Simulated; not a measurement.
# The stack of H-CC-H chair under H-CC-F chair, shifted by two thirds of the diagonal between two gates

Aim: screening and gap of the neutral stack of H-CC-H chair under H-CC-F chair, shifted by two thirds of the diagonal between oppositely charged gates.

Method: plane-wave DFT, PBE-D3(BJ), built-in PAW.

## (1) Starting point

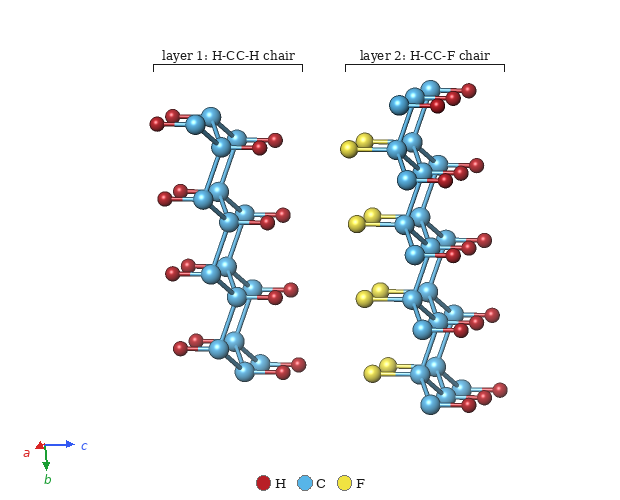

Start, viewed from the side, with the c axis across the page; hydrogen red, carbon blue, fluorine yellow. 2×4×1 cells are drawn. Some periodic images of atoms are drawn too.

The cell holds 8 atoms: 3 H, 4 C and 1 F. Its edges and angles: a = 2.508 Å, b = 2.508 Å, c = 47.153 Å, α = 90.0°, β = 90.0°, γ = 120.0°. Regions: layer 1: H-CC-H chair, 4 atoms (2 H and 2 C); layer 2: H-CC-F chair, 4 atoms (1 F, 2 C and 1 H). Vacuum lies along c.

## (2) Relaxation

The starting cell is a guess, so the in-plane lattice and the atoms are relaxed first, with the slab cut off from its images along the normal.

input.yaml

```yaml
crystal:
  lattice:
    - [2.508, 0.0, 0.0]
    - [-1.254, 2.1719917127, 0.0]
    - [0.0, 0.0, 47.153333335]
  atoms:
    - { symbol: H, position: [0.6666666667, 0.3333333333, 0.4146048353] }
    - { symbol: C, position: [0.6666666667, 0.3333333333, 0.4372967624] }
    - { symbol: C, position: [0.3333333333, 0.6666666667, 0.4480418493] }
    - { symbol: H, position: [0.3333333333, 0.6666666667, 0.4707337763] }
    - { symbol: F, position: [0.3333333333, 0.6666666667, 0.5237522974] }
    - { symbol: C, position: [0.3333333333, 0.6666666667, 0.5519581507] }
    - { symbol: C, position: [0.0, 0.0, 0.5627032376] }
    - { symbol: H, position: [0.0, 0.0, 0.5853951647] }
  periodic: [true, true, false]
kpoints:
  mp_grid: { grid: [18, 18, 1] }
hamiltonian:
  xc: pbe
  dispersion: d3bj
scf:
  occupations: { method: fermi_dirac, width: 0.05 }
  convergence: { dr2_threshold: 1.0e-09 }
relax:
  f_tol: 0.004
  max_steps: 90
  cell: {}
output:
  write_potential: true
  write_density: true
  volumetric_format: npy
```

Started as:

```sh
dft run input.yaml --threads 2 --pin off --max-ram 3072MiB --backend cpu --events-out ev --progress --plain --runs-dir out
```

Numbers of over 12 decimals in the logs are rounded to 6 here.

Output:

```text
Warning: relax.cell: scf.convergence.dr2_threshold = 1e-9 eV is looser than the 2.45456866158e-10 eV advised for a relaxation that steers and ends on the stress (1e-10 eV for each atom of the cell: 8, times the square of relax.cell.stress_2d_tol = 0.05 N/m over 18.1 Å (the atoms' height at the walk's start and 5 Å past either face), 2.770e-2 GPa, over a crystal's default 0.05). What an SCF threshold leaves in a stress goes as its square root, and in the free energy as the threshold itself, and one threshold admits the most on a small cell: [figures from the program's tests cut] Set scf.convergence.dr2_threshold to 2.45456866158e-10 eV or tighter. [rest of the remark cut]
Engine: dft, x86_64-unknown-linux-gnu
Pseudopotentials: kind: paw
Pseudopotential: H, paw, valence charge 1, recommended cutoff 420 eV (normal), H.paw
Pseudopotential: C, paw, valence charge 4, recommended cutoff 420 eV (normal), C.paw
Pseudopotential: F, paw, valence charge 7, recommended cutoff 420 eV (normal), F.paw
Functional definition: PBE
  parameter kappa = 0.804
  parameter beta = 0.066725
  exchange = pbe_x(kappa = kappa, mu = beta*pi^2/3)
  correlation = pbe_c(beta = beta)
Crystal: 8 atoms, lattice volume = 256.861 Å³
Basis set: ecut = 420 eV, 5011 PW (Γ), exchange–correlation on 36×36×640 points (8 copies of the dense FFT grid, shifted against one another)
Bands: 21, of which v1, the nominal top of the filled ones, is band 13 counted from 1 (12 counted from 0)
Symmetry: 6 space group operations
Space group: P3m1 (ITA 156), of the structure as read, at distance tolerance 6.4e-5 Å
k-points: 37 of 324 (time reversal used)
Non-local potential: H, projectors of the file, l = 0: 2, l = 1: 1
Non-local potential: C, projectors of the file, l = 0: 2, l = 1: 2, l = 2: 1
Non-local potential: F, projectors of the file, l = 0: 2, l = 1: 2, l = 2: 1
PAW form: soft (Blöchl's): semilocal exchange-correlation on the pseudo side does not see the compensation charge
PAW one-centre angular grid: H, 110 points (default); XC on 64 Gauss nodes
PAW one-centre angular grid: C, 110 points (default); XC on 64 Gauss nodes
PAW one-centre angular grid: F, 110 points (default); XC on 64 Gauss nodes
Initial density: superposition of atomic densities (neutral atoms: chi_scale 0, normalization atom), corrected by the library's trained network
Initial wavefunctions: pseudopotential atomic-orbital guess
Functional: x = pbe(κ = 0.804, μ = 0.219515), c = pbe(β = 0.066725)
SCF iter   1: F=—  HF=-1859.702799 eV  |F-HF|=—  |Δ(HF+E_count)|=         —  Δρ=3.15e-3  dr2=1.96e-1  ethr=1.77e-3  ⟨swp⟩=12.4  Hψ=6558  notcnv=0  defer=16
preconditioner: auto → Resta (q_TF=auto, 1.863 Å⁻¹)  ε∞=1.6  [insulator: Δε(μ)=2.179 eV  Ē_g=14.916 eV  σ=0.050 eV  W_gap=1.00  n_scr=26 (ndim 8)  ℏωp=11.4 eV  f_vac=0.770  D(μ)=0.00/eV (n_scr^D=0)  ε∞_Penn≈1.6  vacuum switching on, ρ_ref=1.6e-2 e/Å³]
SCF iter   2: F=—  HF=-1859.666555 eV  |F-HF|=—  |Δ(HF+E_count)|=   3.62e-2  Δρ=4.16e-3  dr2=7.52e-1  ethr=7.52e-4  ⟨swp⟩=3.8  Hψ=1650  notcnv=0  defer=107  recentre
preconditioner: auto → LDOS  [metal: Δε(μ)=0.057 eV  Ē_g=14.137 eV  σ=0.050 eV  W_gap=0.27  n_scr=26 (ndim 8)  ℏωp=11.4 eV  f_vac=0.773  D(μ)=0.62/eV (n_scr^D=8)  β→1.0]
SCF iter   3: F=—  HF=-1859.679591 eV  |F-HF|=—  |Δ(HF+E_count)|=   1.30e-2  Δρ=2.09e-3  dr2=1.41e-1  ethr=7.52e-4  ⟨swp⟩=3.0  Hψ=1554  notcnv=0  defer=85
SCF iter   4: F=—  HF=-1859.651326 eV  |F-HF|=—  |Δ(HF+E_count)|=   2.83e-2  Δρ=1.52e-3  dr2=6.81e-2  ethr=5.42e-4  ⟨swp⟩=2.2  Hψ=1274  notcnv=0  defer=93
SCF iter   5: F=—  HF=-1859.644724 eV  |F-HF|=—  |Δ(HF+E_count)|=   6.60e-3  Δρ=1.35e-3  dr2=1.97e-1  ethr=2.62e-4  ⟨swp⟩=4.9  Hψ=1664  notcnv=0  defer=108  recentre
SCF iter   6: F=—  HF=-1859.638772 eV  |F-HF|=—  |Δ(HF+E_count)|=   5.95e-3  Δρ=6.16e-4  dr2=2.48e-2  ethr=2.62e-4  ⟨swp⟩=2.9  Hψ=1328  notcnv=0  defer=93
SCF iter   7: F=—  HF=-1859.636816 eV  |F-HF|=—  |Δ(HF+E_count)|=   1.96e-3  Δρ=1.64e-4  dr2=3.33e-3  ethr=9.56e-5  ⟨swp⟩=2.2  Hψ=952  notcnv=0  defer=93
SCF iter   8: F=—  HF=-1859.636690 eV  |F-HF|=—  |Δ(HF+E_count)|=   1.26e-4  Δρ=8.23e-5  dr2=7.11e-4  ethr=1.28e-5  ⟨swp⟩=2.0  Hψ=1210  notcnv=0  defer=85
SCF iter   9: F=—  HF=-1859.636665 eV  |F-HF|=—  |Δ(HF+E_count)|=   2.48e-5  Δρ=1.74e-5  dr2=2.82e-5  ethr=2.73e-6  ⟨swp⟩=1.9  Hψ=923  notcnv=0  defer=85
SCF iter  10: F=—  HF=-1859.636548 eV  |F-HF|=—  |Δ(HF+E_count)|=   1.17e-4  Δρ=4.00e-5  dr2=1.89e-4  ethr=1.08e-7  ⟨swp⟩=2.2  Hψ=960  notcnv=0  defer=85
SCF iter  11: F=—  HF=-1859.636540 eV  |F-HF|=—  |Δ(HF+E_count)|=   7.59e-6  Δρ=2.13e-5  dr2=5.07e-5  ethr=1.08e-7  ⟨swp⟩=1.2  Hψ=696  notcnv=0  defer=85
SCF iter  12: F=—  HF=-1859.636541 eV  |F-HF|=—  |Δ(HF+E_count)|=   1.11e-6  Δρ=8.54e-6  dr2=8.16e-6  ethr=1.08e-7  ⟨swp⟩=1.2  Hψ=711  notcnv=0  defer=85
SCF iter  13: F=—  HF=-1859.636541 eV  |F-HF|=—  |Δ(HF+E_count)|=   1.19e-7  Δρ=3.15e-6  dr2=5.09e-8  ethr=3.14e-8  ⟨swp⟩=1.4  Hψ=758  notcnv=0  defer=85
SCF iter  14: F=—  HF=-1859.636523 eV  |F-HF|=—  |Δ(HF+E_count)|=   1.83e-5  Δρ=1.14e-6  dr2=4.04e-8  ethr=1.96e-10  ⟨swp⟩=3.2  Hψ=1433  notcnv=0  defer=87
SCF iter  15: F=—  HF=-1859.636523 eV  |F-HF|=—  |Δ(HF+E_count)|=   1.09e-8  Δρ=5.59e-7  dr2=2.46e-9  ethr=1.55e-10  ⟨swp⟩=2.8  Hψ=977  notcnv=0  defer=87
SCF iter  16: F=-1859.636523 eV  HF=-1859.636523 eV  |F-HF|=7.73e-12  |Δ(HF+E_count)|=   1.08e-9  Δρ=1.27e-7  dr2=4.77e-10  ethr=3.85e-12  ⟨swp⟩=10.0  Hψ=4707  notcnv=0
SCF 1 converged in 16 iterations: F = -1859.636523 eV  dr2 = 4.77e-10
  greatest PAW one-centre occupation: 0.935 electrons in one spin orbital (limit 2), on the F atom at site 4 (counted from 0), in its partial waves of l = 0
relax step   1: F+E_penalty+E_count = -1859.63652320 eV  Δ(F+E_penalty+E_count) = +0.000e0 eV  max|allowed force component| = 2.245e0 eV/Å  Δτ_max = 0.0000 Å  P = +8.388 N/m  Ω = 256.861 Å³  fix = [c, alpha, beta]  reactions: c +0.000 N/m  (16 SCF iters, accepted)
Crystal: 8 atoms, lattice volume = 264.040 Å³
Basis set: ecut = 420 eV, 5239 PW (Γ), exchange–correlation on 36×36×640 points (8 copies of the dense FFT grid, shifted against one another)
Initial density: handed on by an earlier stage of this run
Initial wavefunctions: those handed on with the density
iter 1 solved again at ethr=3.93e-4 eV; its pass at ethr=3.10e-3 eV (dr2=1.02e-1 eV) is discarded
SCF iter   1: F=—  HF=-1859.804555 eV  |F-HF|=—  |Δ(HF+E_count)|=         —  Δρ=7.04e-3  dr2=1.05e-1  ethr=3.93e-4  ⟨swp⟩=3.6  Hψ=6037  notcnv=0
[...]
relax step   8: F+E_penalty+E_count = -1859.81012528 eV  Δ(F+E_penalty+E_count) = +2.546e-4 eV  max|allowed force component| = 3.018e-3 eV/Å  Δτ_max = 0.0014 Å  P = +0.015 N/m  Ω = 265.017 Å³  energy of the carried Pulay correction = -3.226e-4 eV  fix = [c, alpha, beta]  reactions: c +0.000 N/m  (9 SCF iters, accepted)
iter 1 solved again at ethr=1.20e-6 eV; its pass at ethr=3.10e-3 eV (dr2=3.13e-4 eV) is discarded
SCF iter   1: F=—  HF=-1859.810346 eV  |F-HF|=—  |Δ(HF+E_count)|=         —  Δρ=3.27e-5  dr2=1.02e-4  ethr=1.20e-6  ⟨swp⟩=4.9  Hψ=9611  notcnv=0
preconditioner: auto → LDOS  [metal: Δε(μ)=0.095 eV  Ē_g=14.016 eV  σ=0.050 eV  W_gap=0.44  n_scr=26 (ndim 8)  ℏωp=11.2 eV  f_vac=0.771  D(μ)=0.32/eV (n_scr^D=6)  β→1.0]
SCF iter   2: F=—  HF=-1859.810575 eV  |F-HF|=—  |Δ(HF+E_count)|=   2.28e-4  Δρ=2.47e-5  dr2=7.38e-5  ethr=3.93e-7  ⟨swp⟩=2.7  Hψ=1064  notcnv=0  defer=1
SCF iter   3: F=—  HF=-1859.810479 eV  |F-HF|=—  |Δ(HF+E_count)|=   9.59e-5  Δρ=1.22e-5  dr2=1.55e-5  ethr=2.84e-7  ⟨swp⟩=1.9  Hψ=914  notcnv=0  defer=3
SCF iter   4: F=—  HF=-1859.810489 eV  |F-HF|=—  |Δ(HF+E_count)|=   1.01e-5  Δρ=6.18e-6  dr2=5.25e-6  ethr=5.96e-8  ⟨swp⟩=1.5  Hψ=807  notcnv=0  defer=3
SCF iter   5: F=—  HF=-1859.810484 eV  |F-HF|=—  |Δ(HF+E_count)|=   4.68e-6  Δρ=4.33e-6  dr2=2.28e-6  ethr=2.02e-8  ⟨swp⟩=1.4  Hψ=821  notcnv=0  defer=3
SCF iter   6: F=—  HF=-1859.810473 eV  |F-HF|=—  |Δ(HF+E_count)|=   1.06e-5  Δρ=3.40e-6  dr2=1.48e-6  ethr=8.77e-9  ⟨swp⟩=1.6  Hψ=802  notcnv=0  defer=3
SCF iter   7: F=—  HF=-1859.810475 eV  |F-HF|=—  |Δ(HF+E_count)|=   1.56e-6  Δρ=2.70e-6  dr2=9.75e-7  ethr=5.68e-9  ⟨swp⟩=1.2  Hψ=778  notcnv=0  defer=3
SCF iter   8: F=—  HF=-1859.810478 eV  |F-HF|=—  |Δ(HF+E_count)|=   2.74e-6  Δρ=1.48e-6  dr2=2.79e-7  ethr=3.75e-9  ⟨swp⟩=1.3  Hψ=786  notcnv=0  defer=3
SCF iter   9: F=—  HF=-1859.810477 eV  |F-HF|=—  |Δ(HF+E_count)|=   3.30e-7  Δρ=1.17e-6  dr2=1.91e-7  ethr=1.07e-9  ⟨swp⟩=1.5  Hψ=832  notcnv=0  defer=3
SCF iter  10: F=—  HF=-1859.810478 eV  |F-HF|=—  |Δ(HF+E_count)|=   7.47e-7  Δρ=1.84e-7  dr2=1.37e-9  ethr=7.36e-10  ⟨swp⟩=1.3  Hψ=802  notcnv=0  defer=3
iter 11 met the thresholds in force, and the SCF goes on: an eigenvalue changes by 2.70 meV, over its tolerance of 1.16 meV (output.eigenvalues, Limitations)
SCF iter  11: F=-1859.810478 eV  HF=-1859.810478 eV  |F-HF|=3.52e-9  |Δ(HF+E_count)|=   3.76e-9  Δρ=1.21e-7  dr2=1.81e-10  ethr=3.85e-12  ⟨swp⟩=18.2  Hψ=6650  notcnv=0
iter 12 met the thresholds in force, and the SCF goes on: an eigenvalue changes by 1.16 meV, over its tolerance of 1.03 meV (output.eigenvalues, Limitations)
SCF iter  12: F=-1859.810478 eV  HF=-1859.810478 eV  |F-HF|=1.80e-9  |Δ(HF+E_count)|=   1.85e-9  Δρ=8.33e-8  dr2=2.64e-11  ethr=1.00e-12  ⟨swp⟩=6.7  Hψ=4311  notcnv=0
Mixer restart at iter 12: flushing history
SCF iter  13: F=-1859.810478 eV  HF=-1859.810478 eV  |F-HF|=1.12e-9  |Δ(HF+E_count)|=   1.89e-9  Δρ=1.78e-7  dr2=1.19e-9  ethr=1.00e-12  ⟨swp⟩=2.0  Hψ=1190  notcnv=0  κ⁻¹=1.0e0(r=1)
SCF iter  14: F=-1859.810478 eV  HF=-1859.810478 eV  |F-HF|=5.30e-10  |Δ(HF+E_count)|=  7.66e-11  Δρ=1.21e-7  dr2=5.59e-10  ethr=1.00e-12  ⟨swp⟩=7.7  Hψ=4622  notcnv=0
SCF 9 converged in 14 iterations: F = -1859.810478 eV  dr2 = 5.59e-10
relax step   9: F+E_penalty+E_count = -1859.81047821 eV  Δ(F+E_penalty+E_count) = -3.529e-4 eV  max|allowed force component| = 3.054e-3 eV/Å  Δτ_max = 0.0000 Å  P = +0.021 N/m  Ω = 265.017 Å³  fix = [c, alpha, beta]  reactions: c +0.000 N/m  stress off target by 2.08e-2 N/m on what of the cell is left free  SCF on the basis re-selected at this cell (its energy is not comparable with the rows above)  (14 SCF iters)
basis re-selected at this cell: Δ(F+E_penalty+E_count) = -3.529e-4 eV, ΔP = +0.005 N/m vs the last step (what re-selecting the basis moved, of the pressure what is left beyond the Pulay correction that the steps carried, after the strain that the cell walked since its last selection, with what the two solves' SCF thresholds leave and, on support functions, any second-order correction that the steps lacked; it is no m [...]
WARN: The output density's exchange-correlation potential varies sharply where the density is thin. Do not read a vacuum level from v_tot or v_xc, or from such a field of the output density. On a cell that repeats whose density bears no net charge and no dipole along the vacuum's axis use v_es (v_loc + v_h of the components); under efield.dipole_correction with no amplitude use v_es + v_field, which holds any externa [...]
SCF converged after 14 iterations
an eigenvalue changed by more than its tolerance at an iteration that met the thresholds in force, so the SCF went on 2 times, its first undamped step at iteration 12: the last check found none over its tolerance
Free energy (F): -1859.810478 eV
Harris-Foulkes:  -1859.810478 eV  (|F-HF|=5.30e-10)
Internal energy: -1859.808037 eV  (E = F + TS)
E sigma→0 (E₀):  -1859.809257 eV
Entropy (-TS):   -0.002442 eV (-0.305 meV/atom)
Fermi energy:    -3.150393 eV
--- Per-component energies (eV) ---
  E_band       = -334.525625
  E_kinetic    = 613.401525
  E_local      = -97736.062110  (includes V_loc(G=0)·N_el)
  E_nonlocal   = 185.259776
  E_hartree    = 48537.007272
  E_xc         = -299.892480
  E_vxc        = -376.526320  (∫ρ·V_xc dr)
  E_paw        = -598.949035  (= ΣΔE_a)
  E_vpaw       = -94.609025  (= ΣTr[D̂ρ^β])
  E_aug_tail   = -0.001986  (compensation charges beyond the density's cutoff)
  E_ewald      = 47440.024403
  E_disp       = -0.595402  (pairwise vdW)
  E_smearing   = -0.002442  (= −TS)
  E_closure    = -0.000000  (closes the sum)
  Σ components = -1859.810478   (vs F -1859.810478, Δ=0.00e0)
--- Forces (eV/Å), atoms counted from 1 ---
  atom   1  H      0.00000000    -0.00000000     0.00116133
  atom   2  C      0.00000000     0.00000000     0.00013070
  atom   3  C     -0.00000000    -0.00000000     0.00086759
  atom   4  H      0.00000000     0.00000000    -0.00177113
  atom   5  F      0.00000000    -0.00000000    -0.00305568
  atom   6  C      0.00000000     0.00000000     0.00045710
  atom   7  C      0.00000000    -0.00000000     0.00201866
  atom   8  H      0.00000000     0.00000000     0.00018140
  max |Σ_I F_I| component: 1.00e-5 eV/Å
--- 2D stress c σ (N/m, compression-positive) ---
        0.020817      -0.000000      -0.000000
       -0.000000       0.020817       0.000000
       -0.000000       0.000000       0.000000
  P = ½ c Tr σ = 0.0208 N/m
--- Band table (eV; the first three rows and the last of 37) ---
  k-point 0: bands = [... 9 lower, -5.9157, -5.8414, -3.1906, -3.1000, -3.1000, -1.8700, -1.2876, -0.5282, ... 4 higher]
  k-point 1: bands = [... 9 lower, -6.0109, -5.8113, -3.4559, -3.2466, -3.0953, -1.7725, -1.1889, -0.4246, ... 4 higher]
  k-point 2: bands = [... 9 lower, -6.2522, -5.7336, -4.3881, -3.6345, -2.8224, -1.4853, -0.8993, -0.1297, ... 4 higher]
  k-point 36: bands = [... 9 lower, -9.3742, -8.4549, -7.1324, -7.1029, 2.1291, 2.6342, 4.3290, 5.0113, ... 4 higher]
  the weakly bound empty levels are not read free of the cell's end (no_gap_told)
--- Relaxed structure (7 steps of the walk, 7 accepted, 2 SCFs on fresh bases) ---
  F+E_penalty+E_count = -1859.81047821 eV   max|allowed force component| = 3.054e-3 eV/Å   (the final SCF, on the basis selected at the relaxed cell)
  cell:  # Å, volume = 265.0171 Å³
    - [2.547507, 0, 0]
    - [-1.273754, 2.206206, 0]
    - [0, 0, 47.153333335]
  atoms:
    - { symbol: H, position: [0.666667, 0.333333, 0.412926] }
    - { symbol: C, position: [0.666667, 0.333333, 0.436439] }
    - { symbol: C, position: [0.333333, 0.666667, 0.446220] }
    - { symbol: H, position: [0.333333, 0.666667, 0.469679] }
    - { symbol: F, position: [0.333333, 0.666667, 0.524492] }
    - { symbol: C, position: [0.333333, 0.666667, 0.553717] }
    - { symbol: C, position: [-1.5879048181562958e-17, -3.2381504885438706e-17, 0.563792] }
    - { symbol: H, position: [-1.4100771176747563e-17, -3.2381504885438725e-17, 0.587222] }
```

The job ended after 68 s (2 threads of Intel Xeon Platinum 8488C (Sapphire Rapids), shared host; peak memory 0.64 GiB).

Step by step:

```tsv
step	energy less that of the first step (eV)	largest force component (eV/Å)	volume (Å³)
1	0.0000	2.2447	256.86
2	-0.1429	0.9234	264.04
3	-0.1631	0.2490	264.72
4	-0.1636	0.0581	264.89
5	-0.1638	0.0067	264.75
6	-0.1638	0.0006	264.71
7*	-0.1739	0.0039	264.71
8	-0.1736	0.0030	265.02
9*	-0.1740	0.0031	265.02
```

Relaxation steps marked * repeat the geometry before them on a plane-wave basis chosen anew for their cell, so energy and pressure can jump there.

Forces are held to the 6 operations that the run works with; a distortion that breaks them can't arise in this run.

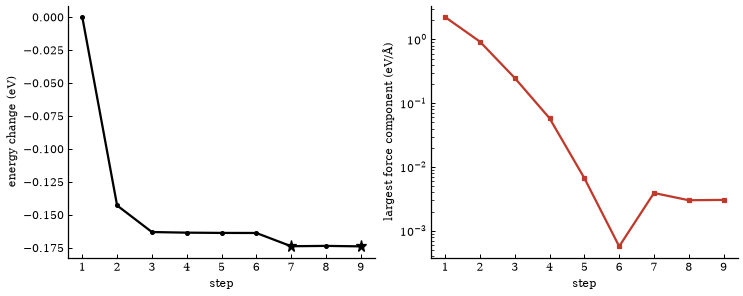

Energy and largest force along the relaxation. Stars mark steps on a basis chosen anew.

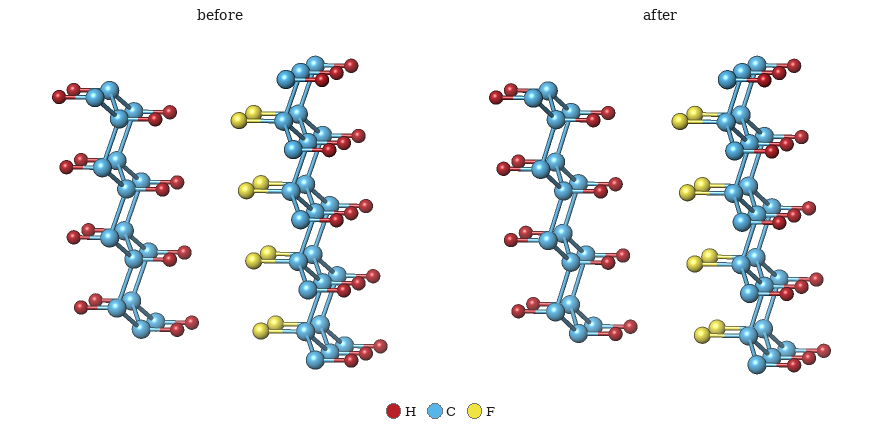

Before and after, at one scale.

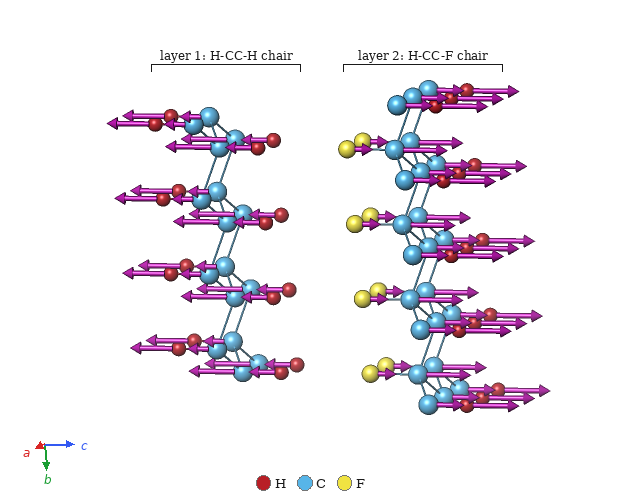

Displacements in the relaxation, exaggerated, measured against the changing cell; the longest in the cell stands for 0.09 Å. 2×4×1 cells are drawn. Some periodic images of atoms are drawn too.

```tsv
cell as run	before	after	change
a (Å)	2.508	2.548	+1.6 %
b (Å)	2.508	2.548	+1.6 %
```

The atoms that moved most (Å, along periodic axes as changes of fractional coordinates times the final cell, across vacuum about the mean position):

```tsv
atom	dx	dy	dz	length
H8	0.000	0.000	0.086	0.086
C3	0.000	0.000	-0.086	0.086
C6	0.000	0.000	0.083	0.083
H1	0.000	0.000	-0.079	0.079
C7	0.000	0.000	0.051	0.051
H4	0.000	0.000	-0.050	0.050
C2	0.000	0.000	-0.040	0.040
F5	0.000	0.000	0.035	0.035
```

This step gave:

```yaml
energy_at_zero_smearing: -1859.8093 eV
```

The lattice constant a goes from 2.508 to 2.548 Å.

[end of part 1 of 3]

[Logs are printed without paths, hosts, clocks, repeated set-up lines and the standing remarks that a program may print on its own settings, such as how far it seeks lower states.]

[Hosts, paths, dates, database ids (printed as entryN), source tags and the programs' standing remarks are cut or masked in the printed files.]

[Maps of the electrostatic potential energy from the program leave out the sawtooth potential of an applied field or a dipole correction, so their vacuum need not be flat; planar profiles and work functions include it.]
